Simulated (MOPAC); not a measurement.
# C2H3CuO2 (Cu(CO)(OMe)) at 3 levels

Aim: a comparison of 3 runs (PM6, PM6-D3H4, PM7) of C2H3CuO2 (Cu(CO)(OMe)). 

Program for the calculation: MOPAC 23.2.5.

15 further runs of the same task are left out: 3 that didn't finish, 12 set aside as unsound or not needed.

### Step 1. The structure to begin with

The species is C2H3CuO2 (8 atoms), meant as a singlet with charge 0. As SMILES, `C[O][Cu]<-[C-]#[O+]`. Geometry: a GFN2-xTB relaxation, a rough one for these elements and not checked as a minimum. This is one conformer, not always the lowest.

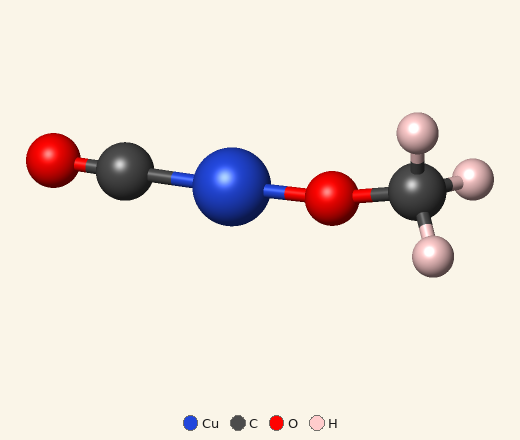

The structure, seen from a chosen angle (copper blue, carbon dark grey, oxygen red, hydrogen pink).

### Step 2. Energy and gradient at PM6 (run 1)

The input, calc.mop:

```
PM6 1SCF BONDS GRADIENTS DISP AUX(PRECISION=6) THREADS=1
Cu(CO)(OMe), PM6

Cu     0.075910 1    -0.358570 1     1.203800 1
C     -0.080190 1    -0.880740 1     2.822360 1
O     -0.196560 1    -1.222760 1     3.907510 1
O      0.180720 1     0.128880 1    -0.320240 1
C      0.034910 1     0.503960 1    -1.626690 1
H     -0.948730 1     0.967710 1    -1.791460 1
H      0.122020 1    -0.368800 1    -2.290220 1
H      0.811920 1     1.230310 1    -1.905040 1
```

Run with:

```sh
$ mopac calc.mop
```

calc.out:

```text
MOPAC v23.2.5
PM6 CALCULATION RESULTS
[...]
           Empirical Formula: C2 H3 O2 Cu  =     8 atoms
      MOLECULAR POINT GROUP   :   C1
[...]
     SCF FIELD WAS ACHIEVED
[...]
                              SUM =         18.42002 KCAL/MOL = FINAL HEAT OF FORMATION
          TOTAL ENERGY            =      -1524.45892 EV
          ELECTRONIC ENERGY       =      -3993.26652 EV
          CORE-CORE REPULSION     =       2468.80760 EV
          COSMO AREA              =        113.96 SQUARE ANGSTROMS
          COSMO VOLUME            =         88.71 CUBIC ANGSTROMS
          GRADIENT NORM           =        275.81734          =       97.51616 PER ATOM
          IONIZATION POTENTIAL    =          8.281885 EV
          HOMO LUMO ENERGIES (EV) =         -8.282 -0.214
          NO. OF FILLED LEVELS    =         17
          MOLECULAR WEIGHT        =        122.5905         POINT GROUP:  C1
[...]
                             CARTESIAN COORDINATES
   1   Cu        0.075910000    -0.358570000     1.203800000
   2    C       -0.080190000    -0.880740000     2.822360000
   3    O       -0.196560000    -1.222760000     3.907510000
   4    O        0.180720000     0.128880000    -0.320240000
   5    C        0.034910000     0.503960000    -1.626690000
   6    H       -0.948730000     0.967710000    -1.791460000
   7    H        0.122020000    -0.368800000    -2.290220000
   8    H        0.811920000     1.230310000    -1.905040000
           Empirical Formula: C2 H3 O2 Cu  =     8 atoms
      MOLECULAR POINT GROUP   :   C1
[...]
              NET ATOMIC CHARGES AND DIPOLE CONTRIBUTIONS
  ATOM NO.   TYPE          CHARGE      No. of ELECS.   s-Pop       p-Pop       d-Pop
    1         Cu           0.707545       10.2925     0.69016     0.00283     9.59946
    2          C           0.284876        3.7151     1.50424     2.21088
    3          O          -0.274314        6.2743     1.82170     4.45261
    4          O          -0.959702        6.9597     1.71631     5.24340
    5          C           0.009059        3.9909     1.06607     2.92487
    6          H           0.072947        0.9271     0.92705
    7          H           0.077162        0.9228     0.92284
    8          H           0.082429        0.9176     0.91757
 DIPOLE           X         Y         Z       TOTAL
 POINT-CHG.    -0.390    -0.695     1.979     2.134
 HYBRID        -0.157    -0.414     1.289     1.362
 SUM           -0.547    -1.109     3.268     3.494
[...]
 * JOB ENDED NORMALLY *
[...]
```

Run time: 0.04 s. Hardware: 1 thread of Arm Neoverse V2, shared host.

### Step 3. Energy and forces at PM6-D3H4 (run 2)

The input, input.mop:

```
PM6-D3H4 1SCF BONDS GRADIENTS DISP THREADS=1 AUX(PRECISION=6)
C2H3CuO2 charge 0

Cu     0.075910 1    -0.358570 1     1.203800 1
C     -0.080190 1    -0.880740 1     2.822360 1
O     -0.196560 1    -1.222760 1     3.907510 1
O      0.180720 1     0.128880 1    -0.320240 1
C      0.034910 1     0.503960 1    -1.626690 1
H     -0.948730 1     0.967710 1    -1.791460 1
H      0.122020 1    -0.368800 1    -2.290220 1
H      0.811920 1     1.230310 1    -1.905040 1
```

Run with:

```sh
$ mopac input.mop
```

input.out:

```text
MOPAC v23.2.5
PM6-D3H4 CALCULATION RESULTS
[...]
           Empirical Formula: C2 H3 O2 Cu  =     8 atoms
      MOLECULAR POINT GROUP   :   C1
[...]
     SCF FIELD WAS ACHIEVED
[...]
                              SUM =         23.25663 KCAL/MOL = FINAL HEAT OF FORMATION
          TOTAL ENERGY            =      -1524.45892 EV
          ELECTRONIC ENERGY       =      -3993.26652 EV
          CORE-CORE REPULSION     =       2468.80760 EV
          COSMO AREA              =        113.96 SQUARE ANGSTROMS
          COSMO VOLUME            =         88.71 CUBIC ANGSTROMS
          GRADIENT NORM           =        276.75096          =       97.84624 PER ATOM
          IONIZATION POTENTIAL    =          8.281885 EV
          HOMO LUMO ENERGIES (EV) =         -8.282 -0.214
          NO. OF FILLED LEVELS    =         17
          MOLECULAR WEIGHT        =        122.5905         POINT GROUP:  C1
[...]
                             CARTESIAN COORDINATES
   1   Cu        0.075910000    -0.358570000     1.203800000
   2    C       -0.080190000    -0.880740000     2.822360000
   3    O       -0.196560000    -1.222760000     3.907510000
   4    O        0.180720000     0.128880000    -0.320240000
   5    C        0.034910000     0.503960000    -1.626690000
   6    H       -0.948730000     0.967710000    -1.791460000
   7    H        0.122020000    -0.368800000    -2.290220000
   8    H        0.811920000     1.230310000    -1.905040000
           Empirical Formula: C2 H3 O2 Cu  =     8 atoms
      MOLECULAR POINT GROUP   :   C1
[...]
              NET ATOMIC CHARGES AND DIPOLE CONTRIBUTIONS
  ATOM NO.   TYPE          CHARGE      No. of ELECS.   s-Pop       p-Pop       d-Pop
    1         Cu           0.707545       10.2925     0.69016     0.00283     9.59946
    2          C           0.284876        3.7151     1.50424     2.21088
    3          O          -0.274314        6.2743     1.82170     4.45261
    4          O          -0.959702        6.9597     1.71631     5.24340
    5          C           0.009059        3.9909     1.06607     2.92487
    6          H           0.072947        0.9271     0.92705
    7          H           0.077162        0.9228     0.92284
    8          H           0.082429        0.9176     0.91757
 DIPOLE           X         Y         Z       TOTAL
 POINT-CHG.    -0.390    -0.695     1.979     2.134
 HYBRID        -0.157    -0.414     1.289     1.362
 SUM           -0.547    -1.109     3.268     3.494
[...]
 * JOB ENDED NORMALLY *
[...]
```

Wall time 0.04 s (1 thread of Arm Neoverse V2, shared host).

### Step 4. Energy and gradient at PM7 (run 3)

The input, job.mop:

```
PM7 1SCF DISP GRADIENTS BONDS AUX(PRECISION=9) THREADS=1
Cu(CO)(OMe), PM7

Cu 0.075910 1 -0.358570 1 1.203800 1
C -0.080190 1 -0.880740 1 2.822360 1
O -0.196560 1 -1.222760 1 3.907510 1
O 0.180720 1 0.128880 1 -0.320240 1
C 0.034910 1 0.503960 1 -1.626690 1
H -0.948730 1 0.967710 1 -1.791460 1
H 0.122020 1 -0.368800 1 -2.290220 1
H 0.811920 1 1.230310 1 -1.905040 1
```

Run with:

```sh
$ mopac job.mop
```

job.out:

```text
MOPAC v23.2.5
PM7 CALCULATION RESULTS
[...]
           Empirical Formula: C2 H3 O2 Cu  =     8 atoms
      MOLECULAR POINT GROUP   :   C1
[...]
     SCF FIELD WAS ACHIEVED
[...]
                              SUM =         18.43670 KCAL/MOL = FINAL HEAT OF FORMATION
          TOTAL ENERGY            =      -1549.07512 EV
          ELECTRONIC ENERGY       =      -4114.62968 EV
          CORE-CORE REPULSION     =       2565.55456 EV
          COSMO AREA              =        113.96 SQUARE ANGSTROMS
          COSMO VOLUME            =         88.71 CUBIC ANGSTROMS
          GRADIENT NORM           =        309.69391          =       109.49333 PER ATOM
          IONIZATION POTENTIAL    =          7.971471 EV
          HOMO LUMO ENERGIES (EV) =         -7.971 -0.528
          NO. OF FILLED LEVELS    =         17
          MOLECULAR WEIGHT        =        122.5905         POINT GROUP:  C1
[...]
                             CARTESIAN COORDINATES
   1   Cu        0.075910000    -0.358570000     1.203800000
   2    C       -0.080190000    -0.880740000     2.822360000
   3    O       -0.196560000    -1.222760000     3.907510000
   4    O        0.180720000     0.128880000    -0.320240000
   5    C        0.034910000     0.503960000    -1.626690000
   6    H       -0.948730000     0.967710000    -1.791460000
   7    H        0.122020000    -0.368800000    -2.290220000
   8    H        0.811920000     1.230310000    -1.905040000
           Empirical Formula: C2 H3 O2 Cu  =     8 atoms
      MOLECULAR POINT GROUP   :   C1
[...]
              NET ATOMIC CHARGES AND DIPOLE CONTRIBUTIONS
  ATOM NO.   TYPE          CHARGE      No. of ELECS.   s-Pop       p-Pop       d-Pop
    1         Cu           0.534799       10.4652     0.36145     0.13003     9.97372
    2          C           0.503173        3.4968     1.52339     1.97344
    3          O          -0.297743        6.2977     1.85210     4.44564
    4          O          -1.051411        7.0514     1.74103     5.31038
    5          C           0.133751        3.8662     1.04942     2.81683
    6          H           0.055650        0.9444     0.94435
    7          H           0.058862        0.9411     0.94114
    8          H           0.062918        0.9371     0.93708
 DIPOLE           X         Y         Z       TOTAL
 POINT-CHG.    -0.582    -1.102     3.195     3.430
 HYBRID        -0.125    -0.542     1.715     1.803
 SUM           -0.706    -1.644     4.910     5.226
[...]
 * JOB ENDED NORMALLY *
[...]
```

It took 0.04 s on 1 thread of Arm Neoverse V2, shared host.

### Step 5. Overview of the runs

```tsv
run	level	heat of formation (kcal/mol)	dipole moment (D)	HOMO energy (eV)	LUMO energy (eV)	wall time
1	PM6	18.42	3.49	-8.28	-0.21	0.04 s
2	PM6-D3H4	23.26	3.49	-8.28	-0.21	0.04 s
3	PM7	18.44	5.23	-7.97	-0.53	0.04 s
```

### Step 6. Summary of results

```
                                        quantity          value
                             run 3: total energy   -56.92746 Eh
                            run 3: dipole moment         5.23 D
                              run 3: HOMO energy       -7.97 eV
                              run 3: LUMO energy       -0.53 eV
                            run 3: HOMO–LUMO gap        7.44 eV
                        run 3: dispersion energy   -0.92 kJ/mol
run 3: heat of formation at this unrelaxed shape  18.4 kcal/mol
                 run 3: largest force on an atom     9.668 eV/Å
```

In words: The dipole moment (its size) runs from 3.49 D (PM6) to 5.23 D (PM7). The HOMO–LUMO gap runs from 7.44 eV (PM7) to 8.07 eV (PM6). Force-field and semi-empirical energies have zeros of their own, so their totals don't compare. All runs together took 0.12 s, the longest 0.04 s.
